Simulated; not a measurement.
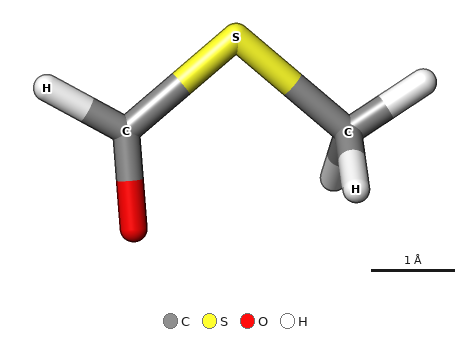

*The input geometry (stick view, seen at a tilt).*

Bond lengths as drawn: C–H 1.09 to 1.11 Å, C–O 1.19 Å and C–S 1.76 to 1.81 Å.

# Run report: C₂H₄OS, nudged elastic band

System: C₂H₄OS, SMILES CSC=O.
Method: RKS BHLYP/def2-SVP.

It belongs to a series of runs on one base structure; here: band between the two ends.

**Input**
```yaml
crystal:
  periodic: [false, false, false]
  atoms:
    - { symbol: C, position_ang: [-0.49895, 1.061627, -0.173596] }
    - { symbol: S, position_ang: [0.487607, 0.190812, 1.062042] }
    - { symbol: C, position_ang: [0.678269, -1.353495, 0.248236] }
    - { symbol: O, position_ang: [0.23416, -1.630629, -0.819876] }
    - { symbol: H, position_ang: [0.050285, 1.1365, -1.111739] }
    - { symbol: H, position_ang: [-0.694956, 2.057388, 0.223798] }
    - { symbol: H, position_ang: [-1.438633, 0.537175, -0.344731] }
    - { symbol: H, position_ang: [1.274518, -2.056579, 0.860166] }
basis:
  gaussian: { orbitals: def2-SVP }
hamiltonian:
  xc: { name: BHLYP }
neb:
  order_check: false
  images: 5
  f_tol: 0.05
  max_iterations: 60
  final_atoms:
    - { symbol: C, position_ang: [-0.48843993, 1.06318143, -0.15210112] }
    - { symbol: S, position_ang: [0.49918283, 0.16573663, 1.07005663] }
    - { symbol: C, position_ang: [0.68555404, -1.38269612, 0.23932342] }
    - { symbol: O, position_ang: [1.2824642, -2.30343119, 0.6869784] }
    - { symbol: H, position_ang: [0.04962481, 1.17811454, -1.0941509] }
    - { symbol: H, position_ang: [-0.66952416, 2.05309736, 0.26714686] }
    - { symbol: H, position_ang: [-1.45028799, 0.57739516, -0.32212534] }
    - { symbol: H, position_ang: [0.18372621, -1.40859882, -0.75082795] }
  initial_path:
    images:
      - { positions_ang: [[-0.49895, 1.061627, -0.173596], [0.487607, 0.190812, 1.062042], [0.678269, -1.353495, 0.248236], [0.23416, -1.630629, -0.819876], [0.050285, 1.1365, -1.111739], [-0.694956, 2.057388, 0.223798], [-1.438633, 0.537175, -0.344731], [1.274518, -2.056579, 0.860166]] }
      - { positions_ang: [[-0.49748449, 1.04384447, -0.14940668], [0.60567368, 0.23177476, 0.97084593], [0.69867984, -1.33872376, 0.2083846], [0.60964085, -1.65815224, -0.80769031], [-0.09323157, 1.09364197, -1.13952894], [-0.68004823, 2.07637765, 0.21495648], [-1.44209894, 0.53567088, -0.18451653], [0.89116886, -2.04163473, 0.83125545]] }
      - { positions_ang: [[-0.49601898, 1.02606195, -0.12521736], [0.72374035, 0.27273752, 0.87964986], [0.71909068, -1.32395253, 0.16853319], [0.98512171, -1.68567547, -0.79550462], [-0.23674813, 1.05078393, -1.16731888], [-0.66514047, 2.0953673, 0.20611497], [-1.44556489, 0.53416676, -0.02430207], [0.50781972, -2.02669046, 0.80234491]] }
      - { positions_ang: [[-0.49455346, 1.00827942, -0.10102804], [0.84180703, 0.31370029, 0.78845378], [0.73950151, -1.30918129, 0.12868179], [1.36060256, -1.71319871, -0.78331893], [-0.3802647, 1.0079259, -1.19510882], [-0.6502327, 2.11435695, 0.19727345], [-1.44903083, 0.53266263, 0.1359124], [0.12447058, -2.01174619, 0.77343436]] }
      - { positions_ang: [[-0.49251562, 1.02658009, -0.1180524], [0.72759896, 0.26437907, 0.8823214], [0.72151902, -1.33368623, 0.16556233], [1.33455644, -1.90994287, -0.29321982], [-0.23696819, 1.06465545, -1.16145618], [-0.65666319, 2.09393709, 0.22056459], [-1.44944988, 0.54757348, -0.01676685], [0.14422246, -1.81069707, 0.26534693]] }
      - { positions_ang: [[-0.49047778, 1.04488076, -0.13507676], [0.61339089, 0.21505785, 0.97618901], [0.70353653, -1.35819117, 0.20244288], [1.30851032, -2.10668703, 0.19687929], [-0.09367169, 1.12138499, -1.12780354], [-0.66309367, 2.07351722, 0.24385573], [-1.44986894, 0.56248432, -0.16944609], [0.16397434, -1.60964794, -0.24274051]] }
      - { positions_ang: [[-0.48843993, 1.06318143, -0.15210112], [0.49918283, 0.16573663, 1.07005663], [0.68555404, -1.38269612, 0.23932342], [1.2824642, -2.30343119, 0.6869784], [0.04962481, 1.17811454, -1.0941509], [-0.66952416, 2.05309736, 0.26714686], [-1.45028799, 0.57739516, -0.32212534], [0.18372621, -1.40859882, -0.75082795]] }
```

Run as:
```bash
dft run input.yaml --threads 1 --pin off --max-ram 2048MiB --backend cpu --events-out ev --progress --plain --runs-dir out
```

**Log**
```
Engine: dft, x86_64-unknown-linux-gnu
Functional definition: BHLYP
  parameter a = 0.5
  exchange = (1 - a)*b88_x + a*exact_x
  correlation = lyp_c
862 factors; integrals over basis functions are off by at most 2.9e-4 eV
mean field evaluation 1: about -15007.8278 eV, gradient 4.6e1 eV
mean field evaluation 2: about -15003.3800 eV, gradient 6.8e1 eV
mean field evaluation 4: about -15012.2261 eV, gradient 2.7e0 eV
mean field evaluation 8: about -15012.3057 eV, gradient 1.5e-1 eV
mean field evaluation 16: about -15012.3058 eV, gradient 3.9e-5 eV
mean field -15012.30582692 eV, -551.6920634331 hartree, gradient 3.9e-5 eV, S^2 0.000000; 0 other end points of the search recorded, 0 dependent functions left out
the calculation of the forces begins
reference -15012.30596264 eV, -551.6920684206 hartree; 20, 20 occupied and 60, 60 virtual orbitals, 862 factors
862 factors; integrals over basis functions are off by at most 4.5e-4 eV
mean field evaluation 32: about -15012.1421 eV, gradient 2.8e-5 eV
mean field -15012.14210175 eV, -551.6860466441 hartree, gradient 3.0e-5 eV, S^2 0.000000; 0 other end points of the search recorded, 0 dependent functions left out
[... from here on the field's lines of each further geometry are left out, up to the last ...]
NEB iter   1: max|band force component| = 4.358e1 eV/Å  barrier→ = 10.8976 eV  barrier← = 10.7339 eV  Δτ_max = 0.2000 Å  (198 SCF iters)
NEB iter   2: max|band force component| = 2.916e1 eV/Å  barrier→ = 6.1162 eV  barrier← = 5.9525 eV  Δτ_max = 0.1939 Å  (181 SCF iters)
NEB iter   3: max|band force component| = 1.104e1 eV/Å  barrier→ = 2.2518 eV  barrier← = 2.0880 eV  Δτ_max = 0.1771 Å  (184 SCF iters)
NEB iter   4: max|band force component| = 4.630e0 eV/Å  barrier→ = 1.1181 eV  barrier← = 0.9543 eV  Δτ_max = 0.0757 Å  (170 SCF iters)
NEB iter   5: max|band force component| = 2.117e0 eV/Å  barrier→ = 0.6780 eV  barrier← = 0.5143 eV  Δτ_max = 0.1033 Å  (173 SCF iters)
NEB iter   6: max|band force component| = 2.752e0 eV/Å  barrier→ = 0.5907 eV  barrier← = 0.4270 eV  Δτ_max = 0.0528 Å  (169 SCF iters)
NEB iter   7: max|band force component| = 1.968e0 eV/Å  barrier→ = 0.5909 eV  barrier← = 0.4272 eV  Δτ_max = 0.0313 Å  (169 SCF iters)
NEB iter   8: max|band force component| = 8.565e-1 eV/Å  barrier→ = 0.5949 eV  barrier← = 0.4312 eV  Δτ_max = 0.0316 Å  (159 SCF iters)
NEB iter   9: max|band force component| = 3.588e-1 eV/Å  barrier→ = 0.5935 eV  barrier← = 0.4298 eV  CI = image 3  Δτ_max = 0.0528 Å  (166 SCF iters)
NEB iter  10: max|band force component| = 4.967e-1 eV/Å  barrier→ = 0.5956 eV  barrier← = 0.4319 eV  CI = image 3  Δτ_max = 0.0241 Å  (171 SCF iters)
NEB iter  11: max|band force component| = 2.303e-1 eV/Å  barrier→ = 0.5954 eV  barrier← = 0.4316 eV  CI = image 3  Δτ_max = 0.0220 Å  (150 SCF iters)
NEB iter  12: max|band force component| = 3.945e-1 eV/Å  barrier→ = 0.5954 eV  barrier← = 0.4317 eV  CI = image 3  Δτ_max = 0.0110 Å  (159 SCF iters)
NEB iter  13: max|band force component| = 1.677e-1 eV/Å  barrier→ = 0.5954 eV  barrier← = 0.4317 eV  CI = image 3  Δτ_max = 0.0096 Å  (152 SCF iters)
NEB iter  14: max|band force component| = 6.110e-2 eV/Å  barrier→ = 0.5954 eV  barrier← = 0.4317 eV  CI = image 3  Δτ_max = 0.0028 Å  (132 SCF iters)
the calculation of the forces begins
reference -15012.09560660 eV, -551.6843379787 hartree; 20, 20 occupied and 60, 60 virtual orbitals, 862 factors
862 factors; integrals over basis functions are off by at most 4.6e-4 eV
mean field evaluation 672: about -15011.7104 eV, gradient 8.9e-3 eV
mean field -15011.71044303 eV, -551.6701834786 hartree, gradient 1.8e-5 eV, S^2 0.000000; 1 other end points of the search recorded, 0 dependent functions left out
the calculation of the forces begins
reference -15011.71057709 eV, -551.6701884052 hartree; 20, 20 occupied and 60, 60 virtual orbitals, 862 factors
NEB iter  15: max|band force component| = 3.761e-2 eV/Å  barrier→ = 0.5954 eV  barrier← = 0.4317 eV  CI = image 3  Δτ_max = 0.0000 Å  (277 SCF iters)
```

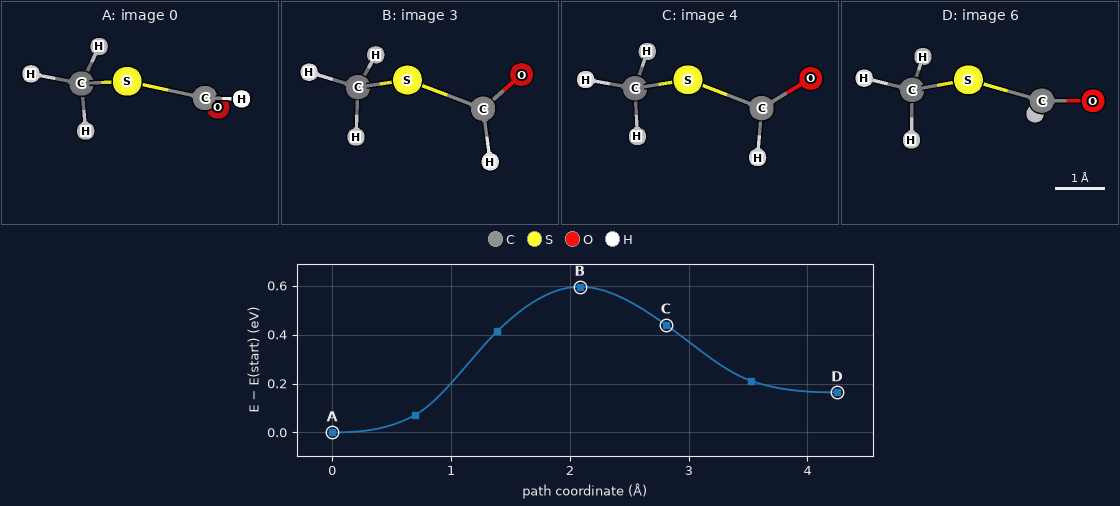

*Images of the last band (counted from 0; ball-and-stick, seen at a tilt) above the energy along the path; the line is a cubic interpolation that uses the forces.*

The highest image is number 3, 0.595 eV above the start and 0.432 eV above the end (the climbing image); the end lies 0.164 eV above the start. The path is 4.25 Å long. The band converged in 15 iterations.

```
Total energy: -15011.71057709 eV, -551.6701884052 hartree
Atom 0 at    -0.538293     1.039776    -0.112837 Å, force    -0.000596     0.000710    -0.000675 eV/Å
Atom 1 at     0.867847     0.355004     0.814469 Å, force     0.000382    -0.000304    -0.000446 eV/Å
Atom 2 at     0.762631    -1.339469     0.157690 Å, force     0.000629    -0.002071    -0.000026 eV/Å
Atom 3 at     1.320907    -1.705149    -0.816432 Å, force     0.000019     0.001128     0.000089 eV/Å
Atom 4 at    -0.349898     0.999680    -1.186018 Å, force     0.000167    -0.000115     0.000220 eV/Å
Atom 5 at    -0.625233     2.081696     0.196868 Å, force    -0.000148    -0.000126     0.000416 eV/Å
Atom 6 at    -1.469745     0.524147     0.128479 Å, force     0.000119    -0.000144    -0.000015 eV/Å
Atom 7 at     0.124084    -2.012885     0.762082 Å, force    -0.000571     0.000921     0.000437 eV/Å
Dipole moment:    -0.470978     0.130848     0.150878 e Å
this run last wrote the band of iteration 15 to [file]
```

**The last band as extended XYZ (Å, eV, eV/Å)**
```
8
Properties=species:S:1:pos:R:3:forces:R:3 image=0 energy=-15012.30583
C    -0.4990    1.0616   -0.1736    0.0002  -0.0016  -0.0012
S     0.4876    0.1908    1.0620   -0.0005   0.0037   0.0026
C     0.6783   -1.3535    0.2482   -0.0002  -0.0030  -0.0027
O     0.2342   -1.6306   -0.8199    0.0003   0.0011   0.0014
H     0.0503    1.1365   -1.1117   -0.0002   0.0025   0.0001
H    -0.6950    2.0574    0.2238    0.0002  -0.0023  -0.0017
H    -1.4386    0.5372   -0.3447   -0.0013   0.0021   0.0008
H     1.2745   -2.0566    0.8602    0.0015  -0.0024   0.0007
8
Properties=species:S:1:pos:R:3:forces:R:3 image=1 energy=-15012.23533
C    -0.5384    1.0587   -0.1532    0.0007   0.0039  -0.0076
S     0.4355    0.1642    1.0778   -0.1216  -0.0697   0.0629
C     0.7402   -1.3427    0.2134   -0.0188   0.0094   0.0181
O     0.6394   -1.5155   -0.9577   -0.1751   0.0184  -0.0103
H    -0.1235    0.9204   -1.1506    0.0723  -0.0241   0.0213
H    -0.5282    2.1137    0.1190    0.0396   0.0064  -0.0075
H    -1.5624    0.6864   -0.1230   -0.0283   0.0526  -0.0808
H     1.0297   -2.1424    0.9185    0.2312   0.0031   0.0039
8
Properties=species:S:1:pos:R:3:forces:R:3 image=2 energy=-15011.89191
C    -0.5316    1.0577   -0.1462    0.0065   0.0162  -0.0247
S     0.6651    0.2713    0.9665   -0.1488  -0.0636   0.1157
C     0.7541   -1.3510    0.1952   -0.0035  -0.0098   0.0311
O     0.9895   -1.5550   -0.9468   -0.2412   0.1008  -0.0934
H    -0.2338    0.9745   -1.1902    0.0933  -0.0137  -0.0008
H    -0.5829    2.1071    0.1439    0.0363   0.0195  -0.0362
H    -1.5096    0.6008    0.0093   -0.0273   0.0609  -0.0925
H     0.5414   -2.1626    0.9124    0.2846  -0.1102   0.1008
8
Properties=species:S:1:pos:R:3:forces:R:3 image=3 energy=-15011.71044
C    -0.5383    1.0398   -0.1128   -0.0006   0.0007  -0.0007
S     0.8678    0.3550    0.8145    0.0004  -0.0003  -0.0004
C     0.7626   -1.3395    0.1577    0.0006  -0.0021   0.0000
O     1.3209   -1.7051   -0.8164    0.0000   0.0011   0.0001
H    -0.3499    0.9997   -1.1860    0.0002  -0.0001   0.0002
H    -0.6252    2.0817    0.1969   -0.0001  -0.0001   0.0004
H    -1.4697    0.5241    0.1285    0.0001  -0.0001   0.0000
H     0.1241   -2.0129    0.7621   -0.0006   0.0009   0.0004
8
Properties=species:S:1:pos:R:3:forces:R:3 image=4 energy=-15011.86501
C    -0.5166    1.0511   -0.1261   -0.0119  -0.0068   0.0118
S     0.8482    0.3238    0.8225    0.0868   0.0246  -0.0896
C     0.7342   -1.3493    0.1785    0.0205   0.0091  -0.0196
O     1.6390   -1.9320   -0.3104    0.0972  -0.1252   0.1606
H    -0.2290    1.1298   -1.1750   -0.0765   0.0226  -0.0050
H    -0.6779    2.0535    0.2704   -0.0243  -0.0108   0.0350
H    -1.4435    0.4807   -0.0348    0.0072  -0.0353   0.0598
H    -0.2621   -1.8149    0.3192   -0.0990   0.1219  -0.1529
8
Properties=species:S:1:pos:R:3:forces:R:3 image=5 energy=-15012.09547
C    -0.4768    1.0728   -0.1558   -0.0065  -0.0036  -0.0030
S     0.7631    0.2653    0.8854    0.0588  -0.0006  -0.0537
C     0.6936   -1.3781    0.2255   -0.0152   0.0388  -0.0046
O     1.5565   -2.1779    0.3568   -0.0046  -0.0889   0.1156
H    -0.0490    1.3191   -1.1281   -0.0528   0.0188  -0.0147
H    -0.7725    1.9948    0.3444   -0.0105  -0.0096   0.0222
H    -1.3620    0.4469   -0.2876    0.0033  -0.0198   0.0382
H    -0.2607   -1.6000   -0.2962    0.0276   0.0649  -0.0999
8
Properties=species:S:1:pos:R:3:forces:R:3 image=6 energy=-15012.14210
C    -0.4884    1.0632   -0.1521   -0.0026   0.0021  -0.0007
S     0.4992    0.1657    1.0701    0.0021  -0.0095  -0.0080
C     0.6856   -1.3827    0.2393   -0.0088   0.0137   0.0031
O     1.2825   -2.3034    0.6870    0.0057  -0.0058   0.0027
H     0.0496    1.1781   -1.0942   -0.0013  -0.0023   0.0036
H    -0.6695    2.0531    0.2671    0.0012   0.0012   0.0003
H    -1.4503    0.5774   -0.3221    0.0022  -0.0008  -0.0016
H     0.1837   -1.4086   -0.7508    0.0016   0.0014   0.0006
```

**Summary**

- outcome: converged
- highest image above the start: 0.595 eV
- highest image above the end: 0.432 eV
- hardware: 1 thread of Intel Xeon @ 2.50GHz (Skylake/Cascade Lake), 16 GiB of memory available, shared host
- wall time: 3.9 min
- peak memory: 0.17 GiB

Whether the highest image is a saddle point, and of what order, was not checked.
